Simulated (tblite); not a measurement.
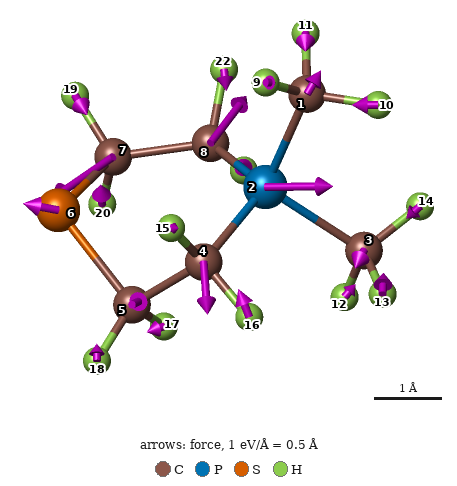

Starting geometry of C₆H₁₄PS (charge +1) with the computed forces as purple arrows. Style: ball-and-stick. Shown at a tilt.

Level of theory: GFN2-xTB geometry optimisation, gas phase in tblite 0.8.0. 

**Is this structure relaxed? If not, where do the atoms go?**

It isn't relaxed: the largest force vector, on a C atom, is 2.85 eV/Å. The final displacements have little in common with the starting forces (cosine between the two patterns 0.10). The largest move after the best rigid fit is that of an H atom, 1.32 Å. Largest moves by element: H 1.32 Å, S 0.57 Å, C 0.54 Å, P 0.11 Å. Among the contacts that change: P–S 3.124 → 3.375 Å, C–C 1.477 → 1.526 Å, C–P 1.775 → 1.822 Å, C–H 1.127 → 1.095 Å. Bond angles that change, for instance: C–C–S 102.4° → 111.5°, C–P–C 117.4° → 108.6°, P–C–C 119.4° → 111.7°. Among other motions, torsion angles change about C–P by about 55°, C–C by about 55°, C–P by about 40°. Over 182 geometry steps the energy falls by 85.5 kJ/mol.

Cost: the GFN2-xTB geometry optimisation behind this (22 atoms in its input) took 2.7 s (wall time) on one thread of Arm Neoverse N1, with a peak memory of 0.18 GiB. The host was shared, so the time is rough.
